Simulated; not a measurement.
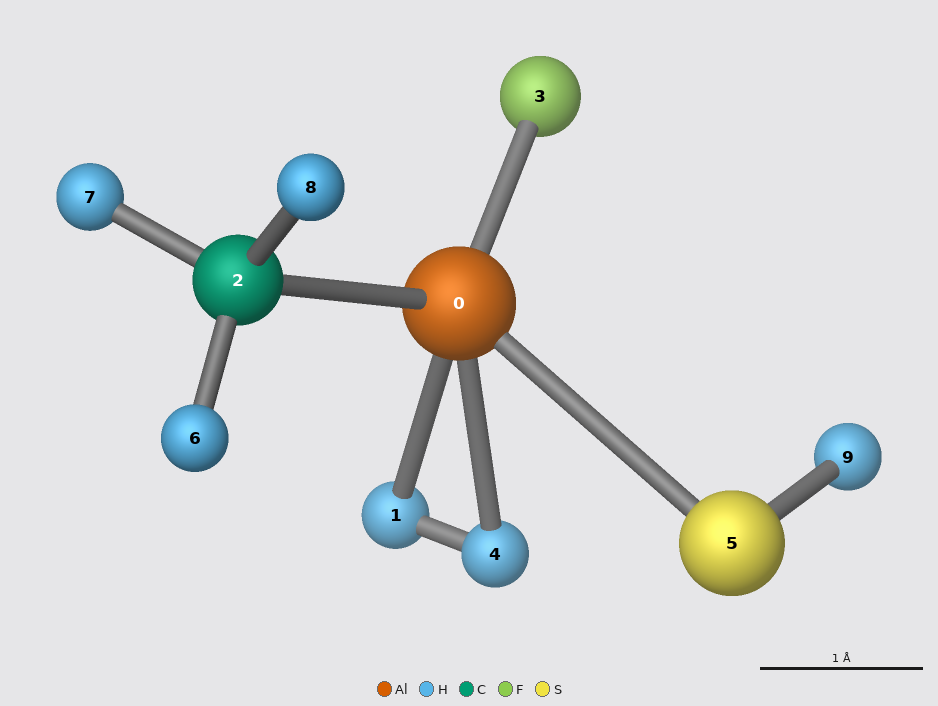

The picture shows the input geometry. Atoms are numbered from 0, in the order of the input.

Input file:

```yaml
crystal:
  periodic: [false, false, false]
  atoms:
    - {symbol: Al, position_ang: [-0.064866, -0.247809, 0.419619]}
    - {symbol: H, position_ang: [-1.491049, -0.921501, -0.497149]}
    - {symbol: C, position_ang: [1.494417, -0.059109, -0.723732]}
    - {symbol: F, position_ang: [-0.055907, -1.096496, 1.851662]}
    - {symbol: H, position_ang: [-1.690626, -0.220983, -0.310740]}
    - {symbol: S, position_ang: [-1.522615, 1.505508, 0.489722]}
    - {symbol: H, position_ang: [1.240379, 0.424472, -1.669253]}
    - {symbol: H, position_ang: [2.041244, -0.977644, -0.941115]}
    - {symbol: H, position_ang: [2.180565, 0.612474, -0.190944]}
    - {symbol: H, position_ang: [-2.131542, 0.980988, 1.571829]}
basis:
  gaussian: {orbitals: def2-TZVP}
hamiltonian: {xc: pbe0, dispersion: d4}
relax: {f_tol: 0.005, max_steps: 200}
```

Result (its end):

```
1150 factors; their error is unknown
mean field -21278.34899910 eV, -781.9649027338 hartree, gradient 2.8e-5 eV, S^2 0.000000; 1 other end points of the search recorded, 0 dependent functions left out
the calculation of the forces begins
reference -21278.34903103 eV, -781.9649039074 hartree; 25, 25 occupied and 147, 147 virtual orbitals, 1150 factors
Total energy: -21278.50533405 eV, -781.9706479375 hartree
Atom 0 at    -0.022197     0.113948     0.603844 Å, force    -0.001274     0.000234     0.000982 eV/Å
Atom 1 at    -1.345367    -1.513338    -0.671641 Å, force     0.000414    -0.001841    -0.000131 eV/Å
Atom 2 at     1.432859     0.050970    -0.666695 Å, force     0.004801     0.002213    -0.002141 eV/Å
Atom 3 at    -0.207486    -1.062235     1.752833 Å, force    -0.000587    -0.000016     0.000216 eV/Å
Atom 4 at    -1.706031    -0.871899    -0.829949 Å, force    -0.000121     0.001373     0.000179 eV/Å
Atom 5 at    -1.341051     1.846589     0.773247 Å, force     0.000307     0.000045     0.000004 eV/Å
Atom 6 at     1.192136     0.604286    -1.578276 Å, force    -0.000923    -0.001212     0.001175 eV/Å
Atom 7 at     1.679764    -0.977030    -0.943578 Å, force    -0.000540     0.000626     0.000014 eV/Å
Atom 8 at     2.335886     0.500364    -0.242361 Å, force    -0.002097    -0.001378    -0.000272 eV/Å
Atom 9 at    -2.018513     1.308246     1.802475 Å, force     0.000021    -0.000043    -0.000026 eV/Å
Dipole moment:     0.051192    -0.097416    -0.267054 e Å
```

Time and hardware: the PBE0-D4/def2-TZVP run behind this (10 atoms in its input) took 57 s of wall time on 4 threads (processor not recorded). The program was a development build.
